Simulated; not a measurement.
# The crystal structure of TlAsS₂

TlAsS₂ (space group P4̄m2, No. 115), a = 4.320 Å and c = 6.769 Å. This is the relaxed structure, by PBE.

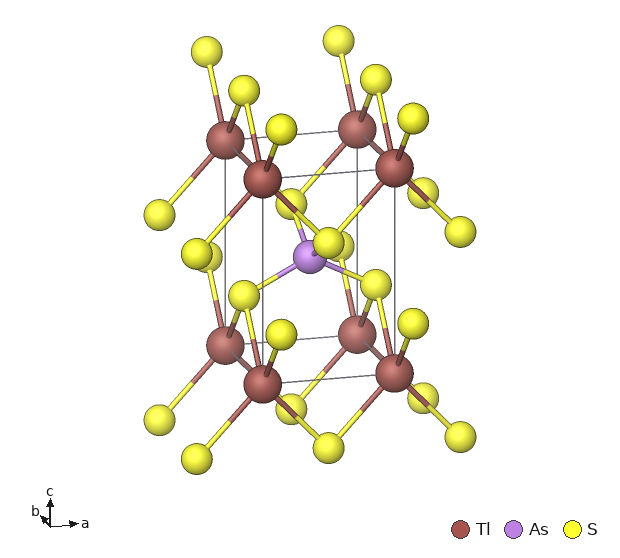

Thin lines mark the conventional cell. Atoms beyond the cell are drawn where they complete the neighbours of those inside.

Each Tl has four S neighbours, 3.14 Å away. Each As has four S neighbours, 2.43 Å away. Each S is bound to two As and two Tl. Taken together, the bonds run through the whole crystal in three dimensions.

The conventional cell holds 1 formula unit in 126.4 Å³, which makes a density of 4.51 g/cm³. This arrangement was built for the calculation; it isn't taken from a measured crystal.

Cost of the run (cell relaxation, PBE, TlAsS2, 4 atoms, k-mesh 10×10×6, cutoff 420 eV): 59 s of wall time on 2 threads of Arm Neoverse V2, shared host.
